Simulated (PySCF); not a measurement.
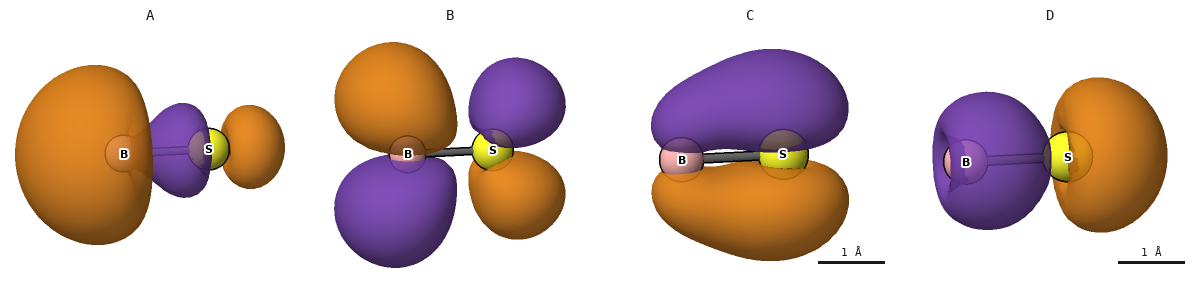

Figure 1: BS (doublet). Four frontier β-spin orbitals, each drawn at the value that holds 80 % of its norm (orange and purple are the two phases), in no order; of a degenerate pair one member is drawn.

Level of theory: PySCF 2.14.0, PBE0/x2c-TZVPPall, spin-free X2C-1e, Gaussian nucleus, at a bond length of 1.609 Å.

Q: Name the orbitals and rank them from lowest to highest energy.

A: Orbital D: σ, occupied in this spin, −11.54 eV; mainly on S (70 %).
Orbital C: π, occupied in this spin, −8.66 eV; mainly on S (80 %).
Orbital A: σ, empty in this spin, −3.71 eV; mainly on B (95 %).
Orbital B: π, empty in this spin, −0.74 eV; antibonding, with a node between the atoms.
